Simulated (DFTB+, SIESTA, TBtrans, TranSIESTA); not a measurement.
# Pt chain with an H atom on top of one atom (relaxed at zero bias, lead layers held): electron transport

A study of how the conductance of Pt chain with an H atom on top of one atom (relaxed at zero bias, lead layers held) changes with the level of theory. The current runs along the third cell vector; the first and last atoms are layers of the leads.

Calculated with SIESTA 5.4.2, TranSIESTA 5.4.2, TBtrans 5.4.2, DFTB+ 25.1 and DFTB+ 25.1, with a numpy script; PBE, numerical atomic orbitals (DZP), PseudoDojo norm-conserving files converted to PSML; other levels are named step by step, in the first sound run; inputs show where later runs differ.

### 1. The structure

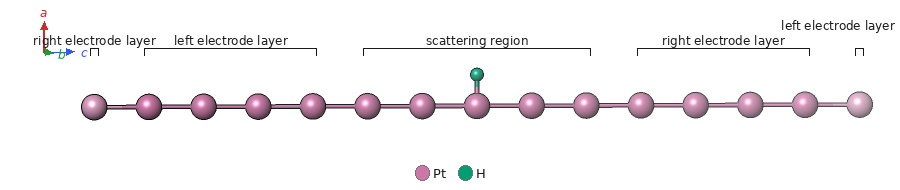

Start, viewed from the side, with the c axis across the page; platinum pink, hydrogen teal. Some periodic images of atoms are drawn too.

The cell holds 14 atoms: 13 Pt and 1 H. Its edges and angles: a = 9.000 Å, b = 9.000 Å, c = 31.200 Å, α = 90.0°, β = 90.0°, γ = 90.0°. Regions: left electrode layer, 4 atoms (4 Pt); scattering region, 6 atoms (5 Pt and 1 H); right electrode layer, 4 atoms (4 Pt). Vacuum lies along a and b. The structure's axis is c.

### 2. Relaxing the channel

Contact distances set the coupling to the leads, so they are relaxed before any transport step; the lead layers are held so that they stay copies of the electrode cell.

RELAX.fdf reads:

```
SystemLabel RELAX
NumberOfAtoms 14
NumberOfSpecies 2
%block ChemicalSpeciesLabel
  1 78 Pt
  2 1 H
%endblock ChemicalSpeciesLabel
LatticeConstant 1.0 Ang
%block LatticeVectors
  9.000000 0.000000 0.000000
  0.000000 9.000000 0.000000
  0.000000 0.000000 31.200000
%endblock LatticeVectors
AtomicCoordinatesFormat Ang
%block AtomicCoordinatesAndAtomicSpecies
  4.500000 4.500000 1.200000 1
  4.500000 4.500000 3.600000 1
  4.500000 4.500000 6.000000 1
  4.500000 4.500000 8.400000 1
  4.500000 4.500000 10.800000 1
  4.500000 4.500000 13.200000 1
  4.500000 4.500000 15.600000 1
  5.852800 4.500000 15.600000 2
  4.500000 4.500000 18.000000 1
  4.500000 4.500000 20.400000 1
  4.500000 4.500000 22.800000 1
  4.500000 4.500000 25.200000 1
  4.500000 4.500000 27.600000 1
  4.500000 4.500000 30.000000 1
%endblock AtomicCoordinatesAndAtomicSpecies
XC.Functional GGA
XC.Authors PBE
PAO.BasisSize DZP
PAO.EnergyShift 0.01 Ry
PAO.SplitNorm 0.15
Mesh.Cutoff 300 Ry
ElectronicTemperature 800 K
Spin non-polarized
MaxSCFIterations 100
SCF.MustConverge false
SCF.DM.Tolerance 0.0002
SCF.H.Tolerance 0.002 eV
SCF.Mixer.Method Pulay
SCF.Mixer.Weight 0.1
SCF.Mixer.History 10
WriteMullikenPop 1
%block kgrid.MonkhorstPack
  1 0 0 0.0
  0 1 0 0.0
  0 0 3 0.0
%endblock kgrid.MonkhorstPack
MD.TypeOfRun Broyden
MD.Steps 40
MD.MaxForceTol 0.05 eV/Ang
MD.MaxDispl 0.15 Ang
Geometry.Must.Converge false
WriteForces true
WriteMDXmol true
%block Geometry.Constraints
  atom [1 -- 4]
  atom [11 -- 14]
%endblock Geometry.Constraints
```

On the command line:

```bash
$ OMP_NUM_THREADS=1 mpirun -n 2 siesta RELAX.fdf > relax.out
```

Output:

```text
[set-up: chosen lines alone; mixer, timer, moment and ruler lines and repeats of a warning are left out throughout]
                           *  WELCOME TO SIESTA  *
reinit: Reading from file RELAX.fdf
reinit: System Label: RELAX
Semicore shell(s) with  8 electrons included in the valence for Pt
%block PAO.Basis                 # Define Basis set
# WARNING: This information might be incomplete!
Pt                    5                    # Species label, number of l-shells
 n=5   0   1                         # n, l, Nzeta
   2.496
   1.000
 n=6   0   2                         # n, l, Nzeta
   6.393      4.658
   1.000      1.000
 n=5   1   1                         # n, l, Nzeta
   2.949
   1.000
 n=6   1   1                         # n, l, Nzeta
   6.393
   1.000
 n=5   2   2                         # n, l, Nzeta
   4.859      3.270
   1.000      1.000
H                     1                    # Species label, number of l-shells
 n=1   0   2 P   1                   # n, l, Nzeta, Polarization, NzetaPol
   5.233      3.529
   1.000      1.000
%endblock PAO.Basis
siesta: System type = chain
initatomlists: Number of atoms, orbitals, and projectors:     14   252   421
redata: Spin configuration                          = none
redata: Mesh Cutoff                                 =   300.0000 Ry
redata: Max. number of SCF Iter                     =      100
Total number of electrons:   235.000000
siesta: k-grid: Number of k-points = 2
  [ 1 -- 4 ]
  [ 11 -- 14 ]
                        Begin Broyden opt. move =      0
Attempting to read DM from file... Failed...
InitMesh: MESH = 96 x 96 x 360 = 3317760
InitMesh: Mesh cutoff (required, used) =   300.000   314.456 Ry
[...]
iscf     Eharris(eV)        E_KS(eV)     FreeEng(eV)     dDmax    Ef(eV) dHmax(eV)
   scf:    1   -45928.395436   -46084.062458   -46084.455112  1.883468 -1.580959 22.741219
   scf:    2   -46144.741018   -46116.772667   -46117.071297  0.547437 -2.483328 14.175014
   scf:    3   -46124.791366   -46135.819449   -46136.185106  1.118191 -4.470349 14.476366
   scf:    4   -46121.890896   -46143.746617   -46144.072007  0.357637 -4.943696  8.805869
   scf:    5   -46150.485692   -46150.219028   -46150.540775  0.130096 -4.989170  2.769298
   scf:    6   -46150.733865   -46150.788196   -46151.116648  0.070446 -5.051235  0.955975
   scf:    7   -46150.812319   -46150.827364   -46151.158226  0.014137 -5.077321  0.726107
   scf:    8   -46150.798189   -46150.837017   -46151.178438  0.028193 -5.065188  0.484846
   scf:    9   -46150.809725   -46150.834625   -46151.206883  0.014800 -5.068296  0.289763
   scf:   10   -46150.738724   -46150.808591   -46151.186101  0.015697 -5.072872  0.575621
   scf:   11   -46150.775724   -46150.821581   -46151.205145  0.018594 -5.078259  0.387840
   scf:   12   -46150.786339   -46150.813968   -46151.210230  0.011880 -5.066531  0.282005
[... 240 or more further cycles, with the geometry moves between them ...]
   scf:   12   -46151.341202   -46151.341229   -46151.730626  0.000053 -5.064266  0.003894
   scf:   13   -46151.341158   -46151.341194   -46151.730627  0.000064 -5.064252  0.000939
SCF Convergence by DM+H criterion
max |DM_out - DM_in|         :     0.0000637292
max |H_out - H_in|      (eV) :     0.0009385303
SCF cycle converged after 13 iterations
[...]
siesta: E_KS(eV) =           -46151.3412
[...]
Max    0.071358    constrained
[...]
Begin Broyden opt. move =     15
[...]
InitMesh: MESH = 96 x 96 x 360 = 3317760
InitMesh: Mesh cutoff (required, used) =   300.000   314.456 Ry
[...]
iscf     Eharris(eV)        E_KS(eV)     FreeEng(eV)     dDmax    Ef(eV) dHmax(eV)
   scf:    1   -46151.325798   -46151.338262   -46151.727383  0.009168 -5.065007  0.203256
   scf:    2   -46116.847073   -46139.875885   -46140.321519  0.151809 -5.056610 12.363058
   scf:    3   -46151.505405   -46151.340271   -46151.729681  0.150337 -5.064929  0.044301
   scf:    4   -46151.340090   -46151.340252   -46151.729754  0.000917 -5.064897  0.032466
   scf:    5   -46151.340224   -46151.340268   -46151.729793  0.000520 -5.064908  0.014168
   scf:    6   -46151.340256   -46151.340272   -46151.729805  0.000257 -5.064908  0.007548
   scf:    7   -46151.340241   -46151.340258   -46151.729810  0.000141 -5.064902  0.006469
   scf:    8   -46151.340247   -46151.340254   -46151.729813  0.000111 -5.064904  0.005432
   scf:    9   -46151.340251   -46151.340253   -46151.729816  0.000119 -5.064913  0.003771
   scf:   10   -46151.340234   -46151.340244   -46151.729818  0.000157 -5.064920  0.001308
SCF Convergence by DM+H criterion
max |DM_out - DM_in|         :     0.0001570406
max |H_out - H_in|      (eV) :     0.0013077563
SCF cycle converged after 10 iterations
[...]
siesta: E_KS(eV) =           -46151.3402
[...]
Max    0.029538    constrained
[...]
outcoor: Relaxed atomic coordinates (Ang):
[...]
siesta: Final energy (eV):
siesta:  Band Struct. =   -7985.924439
siesta:       Kinetic =   13249.677896
siesta:       Hartree =   33710.999152
siesta:         Edftu =       0.000000
siesta:       Eso     =       0.000000
siesta:    Ext. field =       0.000000
siesta:         Exch. =   -7899.898164
siesta:         Corr. =    -492.385648
siesta:     Bulk bias =       0.000000
siesta:   Exch.-corr. =   -8392.283812
siesta:  Ion-electron =  -82653.656752
siesta:       Ion-ion =   -2066.076728
siesta:       Ekinion =       0.000000
siesta: D3 dispersion =       0.000000
siesta:         Total =  -46151.340244
siesta:         Fermi =      -5.064920
siesta: Atomic forces (eV/Ang):
siesta:      1    0.016709    0.000000   -0.013717
siesta:      2   -0.015469   -0.000000    0.004632
siesta:      3   -0.011224    0.000000    0.061714
siesta:      4   -0.018851   -0.000000   -0.378600
siesta:      5    0.020938    0.000000   -0.000653
siesta:      6    0.023839   -0.000000   -0.000970
siesta:      7   -0.029538    0.000000    0.000842
siesta:      8   -0.001615    0.000000   -0.000013
siesta:      9    0.023825   -0.000000    0.001330
siesta:     10    0.020910    0.000000   -0.000215
siesta:     11   -0.018846   -0.000000    0.378371
siesta:     12   -0.011228    0.000000   -0.061684
siesta:     13   -0.015463   -0.000000   -0.004614
siesta:     14    0.016708   -0.000000    0.013688
siesta: ----------------------------------------
siesta:    Tot    0.000696    0.000000    0.000111
[...]
WARNING: BASIS_ENTHALPY and BASIS_HARRIS_ENTHALPY files are deprecated. They will be removed in future releases.
[...]
Mulliken Atomic Populations:
Atom #   charge [q] valence [e]  Species
     1    -0.000980   18.000980  Pt
     2    -0.000993   18.000993  Pt
     3     0.002600   17.997400  Pt
     4    -0.005830   18.005830  Pt
     5    -0.008712   18.008712  Pt
     6    -0.011846   18.011846  Pt
     7     0.297021   17.702979  Pt
     8    -0.245511    1.245511  H
     9    -0.011826   18.011826  Pt
    10    -0.008709   18.008709  Pt
    11    -0.005842   18.005842  Pt
    12     0.002593   17.997407  Pt
    13    -0.000989   18.000989  Pt
    14    -0.000976   18.000976  Pt
--------------------
 Total    -0.000000
[...]
Job completed
Job completed
```

Elapsed: 5.3 min, on 2 MPI ranks of Intel Xeon 6975P-C (Granite Rapids), shared host; peak memory 0.8 GiB.

Step by step:

```
step  energy less that of the first step (eV)
   1                                   0.0000
   2                                  -0.4371
   3                                  -0.4967
   4                                  -0.4970
   5                                  -0.4865
   6                                  -0.3843
   7                                  -0.3387
   8                                  -0.2283
   9                                  -0.4382
  10                                  -0.5072
  11                                  -0.4935
  12                                  -0.5146
  13                                  -0.5160
  14                                  -0.5172
  15                                  -0.5172
```

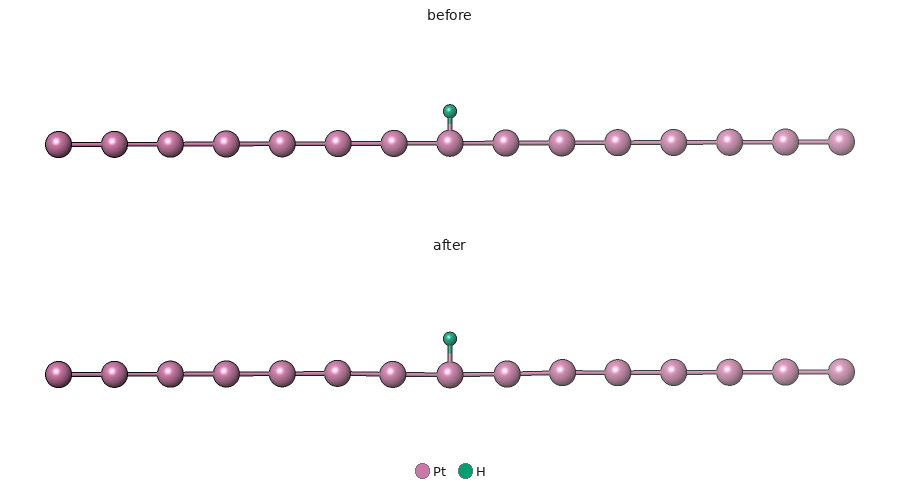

Before and after, at one scale.

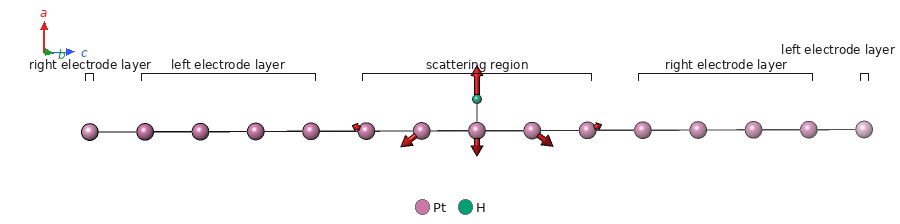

Displacements in the relaxation, exaggerated; the longest in the cell stands for 0.11 Å. Some periodic images of atoms are drawn too.

The atoms that moved most (Å):

```
atom      dx     dy      dz  length
  H8   0.105  0.000   0.000   0.105
 Pt6  -0.042  0.000  -0.055   0.069
 Pt9  -0.042  0.000   0.055   0.069
 Pt7  -0.066  0.000   0.000   0.066
 Pt5   0.011  0.000  -0.028   0.030
Pt10   0.011  0.000   0.028   0.030
```

Final coordinates:

```xyz
14
Lattice="9.0000 0.0000 0.0000 0.0000 9.0000 0.0000 0.0000 0.0000 31.2000" Properties=species:S:1:pos:R:3
Pt    4.5000    4.5000    1.2000
Pt    4.5000    4.5000    3.6000
Pt    4.5000    4.5000    6.0000
Pt    4.5000    4.5000    8.4000
Pt    4.5114    4.5000   10.7718
Pt    4.4585    4.5000   13.1449
Pt    4.4341    4.5000   15.5999
H     5.9583    4.5000   15.6000
Pt    4.4585    4.5000   18.0551
Pt    4.5114    4.5000   20.4282
Pt    4.5000    4.5000   22.8000
Pt    4.5000    4.5000   25.2000
Pt    4.5000    4.5000   27.6000
Pt    4.5000    4.5000   30.0000
```

This step gave:

- free energy: -46151.7298 eV
- Fermi energy: -5.065 eV
- orbitals: 252
- largest force component on a free atom: 0.02954 eV/Å
- geometry steps: 16

The path lists 15 of the run's 16 geometries; the energy of the last one is missing from the table. From the first geometry to the last the energy changes by -0.516 eV.

### 3. Bulk run of the lead

This step: PBE, numerical atomic orbitals (DZP), PseudoDojo norm-conserving files converted to PSML; periodic bulk run (SIESTA 5.4.2).

System of this step: principal layer of the lead. The cell holds 4 atoms: 4 Pt. Its edges and angles: a = 9.000 Å, b = 9.000 Å, c = 9.600 Å, α = 90.0°, β = 90.0°, γ = 90.0°. Vacuum lies along a and b. The structure's axis is c.

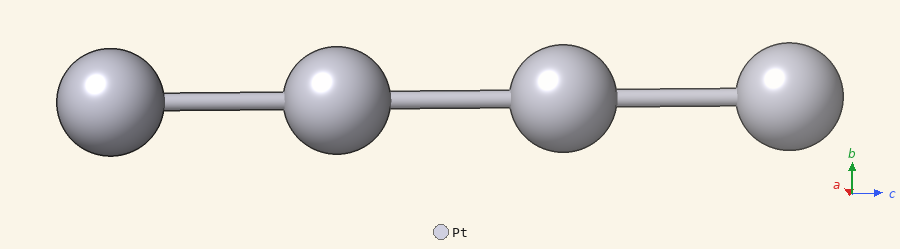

The cell of this step (platinum light grey).

First the electrode alone: a periodic run of one principal layer, saved for the self-energies. Its Fermi level is the reference for all that follows.

ELEC.fdf reads:

```
SystemLabel ELEC
NumberOfAtoms 4
NumberOfSpecies 2
%block ChemicalSpeciesLabel
  1 78 Pt
  2 1 H
%endblock ChemicalSpeciesLabel
LatticeConstant 1.0 Ang
%block LatticeVectors
  9.000000 0.000000 0.000000
  0.000000 9.000000 0.000000
  0.000000 0.000000 9.600000
%endblock LatticeVectors
AtomicCoordinatesFormat Ang
%block AtomicCoordinatesAndAtomicSpecies
  4.500000 4.500000 1.200000 1
  4.500000 4.500000 3.600000 1
  4.500000 4.500000 6.000000 1
  4.500000 4.500000 8.400000 1
%endblock AtomicCoordinatesAndAtomicSpecies
XC.Functional GGA
XC.Authors PBE
PAO.BasisSize DZP
PAO.EnergyShift 0.01 Ry
PAO.SplitNorm 0.15
Mesh.Cutoff 300 Ry
ElectronicTemperature 300 K
Spin non-polarized
MaxSCFIterations 200
SCF.MustConverge true
SCF.DM.Tolerance 0.0001
SCF.H.Tolerance 0.001 eV
SCF.Mixer.Method Pulay
SCF.Mixer.Weight 0.1
SCF.Mixer.History 10
WriteMullikenPop 1
%block kgrid.MonkhorstPack
  1 0 0 0.0
  0 1 0 0.0
  0 0 32 0.0
%endblock kgrid.MonkhorstPack
Diag.ParallelOverK true
TS.HS.Save true
TS.DE.Save true
```

On the command line:

```bash
$ OMP_NUM_THREADS=1 mpirun -n 2 siesta ELEC.fdf > dzp.lead.out
```

Output:

```text
[set-up: chosen lines alone; mixer, timer, moment and ruler lines and repeats of a warning are left out throughout]
                           *  WELCOME TO SIESTA  *
reinit: Reading from file ELEC.fdf
reinit: System Label: ELEC
Semicore shell(s) with  8 electrons included in the valence for Pt
%block PAO.Basis                 # Define Basis set
# WARNING: This information might be incomplete!
Pt                    5                    # Species label, number of l-shells
 n=5   0   1                         # n, l, Nzeta
   2.496
   1.000
 n=6   0   2                         # n, l, Nzeta
   6.393      4.658
   1.000      1.000
 n=5   1   1                         # n, l, Nzeta
   2.949
   1.000
 n=6   1   1                         # n, l, Nzeta
   6.393
   1.000
 n=5   2   2                         # n, l, Nzeta
   4.859      3.270
   1.000      1.000
H                     1                    # Species label, number of l-shells
 n=1   0   2 P   1                   # n, l, Nzeta, Polarization, NzetaPol
   5.233      3.529
   1.000      1.000
%endblock PAO.Basis
siesta: System type = chain
initatomlists: Number of atoms, orbitals, and projectors:      4    76   128
redata: Spin configuration                          = none
redata: Mesh Cutoff                                 =   300.0000 Ry
redata: Max. number of SCF Iter                     =      200
Total number of electrons:    72.000000
siesta: k-grid: Number of k-points = 17
Attempting to read DM from file... Failed...
InitMesh: MESH = 96 x 96 x 108 = 995328
InitMesh: Mesh cutoff (required, used) =   300.000   314.456 Ry
[...]
iscf     Eharris(eV)        E_KS(eV)     FreeEng(eV)     dDmax    Ef(eV) dHmax(eV)
   scf:    1   -14132.247968   -14176.090556   -14176.102929  1.696860 -1.582071 17.333675
   scf:    2   -14193.560451   -14185.300978   -14185.312888  0.422734 -2.484288 12.521782
   scf:    3   -14199.364283   -14195.280868   -14195.293603  0.929639 -5.031446  0.633739
   scf:    4   -14194.998696   -14195.196903   -14195.210641  0.116628 -5.409321  1.305897
   scf:    5   -14195.354836   -14195.307029   -14195.320010  0.074716 -5.147998  0.053929
   scf:    6   -14195.301654   -14195.304767   -14195.317680  0.009261 -5.177463  0.193470
   scf:    7   -14195.307313   -14195.307150   -14195.320187  0.016472 -5.125247  0.034406
   scf:    8   -14195.307247   -14195.307204   -14195.320242  0.001101 -5.128727  0.017205
   scf:    9   -14195.307236   -14195.307226   -14195.320260  0.001209 -5.132867  0.000235
mix: Pulay -- inversion failed, > SVD [rank/size] 4 / 8
   scf:   10   -14195.307226   -14195.307226   -14195.320260  0.000014 -5.132911  0.000025
SCF Convergence by DM+H criterion
max |DM_out - DM_in|         :     0.0000143341
max |H_out - H_in|      (eV) :     0.0000253487
SCF cycle converged after 10 iterations
[...]
siesta: E_KS(eV) =           -14195.3072
[...]
Max    0.000000    constrained
[...]
siesta: Final energy (eV):
siesta:  Band Struct. =   -2453.604374
siesta:       Kinetic =    4072.750050
siesta:       Hartree =   10333.466874
siesta:         Edftu =       0.000000
siesta:       Eso     =       0.000000
siesta:    Ext. field =       0.000000
siesta:         Exch. =   -2427.946406
siesta:         Corr. =    -151.180756
siesta:     Bulk bias =       0.000000
siesta:   Exch.-corr. =   -2579.127161
siesta:  Ion-electron =  -25349.972919
siesta:       Ion-ion =    -672.424069
siesta:       Ekinion =       0.000000
siesta: D3 dispersion =       0.000000
siesta:         Total =  -14195.307226
siesta:         Fermi =      -5.132911
[...]
WARNING: BASIS_ENTHALPY and BASIS_HARRIS_ENTHALPY files are deprecated. They will be removed in future releases.
[...]
Mulliken Atomic Populations:
Atom #   charge [q] valence [e]  Species
     1    -0.000000   18.000000  Pt
     2    -0.000000   18.000000  Pt
     3     0.000000   18.000000  Pt
     4     0.000000   18.000000  Pt
--------------------
 Total     0.000000
[...]
Job completed
Job completed
```

Run time: 5.2 s. Hardware: 2 MPI ranks; peak memory 0.47 GiB.

This step gave:

- free energy: -14195.3203 eV
- Fermi energy: -5.133 eV
- orbitals: 76
- largest coupling past the next principal layer: 0 eV

SIESTA lists orbital radii in bohr. The longest on the lead's atoms, 6.39 bohr, is 3.38 Å, so two such orbitals overlap up to 6.77 Å; the nearest atoms of layers two apart are 12.00 Å apart. The projectors of the pseudopotentials let the Hamiltonian reach a little farther than the overlap.

The open system couples each principal layer to its neighbours alone. The stored Hamiltonian has no element past the next layer.

[end of part 1 of 5]

[Logs are printed without paths, hosts, clocks, repeated set-up lines and the standing remarks that a program may print on its own settings, such as how far it seeks lower states.]

[Hosts, paths, dates, database ids (printed as entryN), source tags and the programs' standing remarks are cut or masked in the printed files.]

[The hand estimate by Mott's formula is printed only where it lies within 25 % of the full integral.]
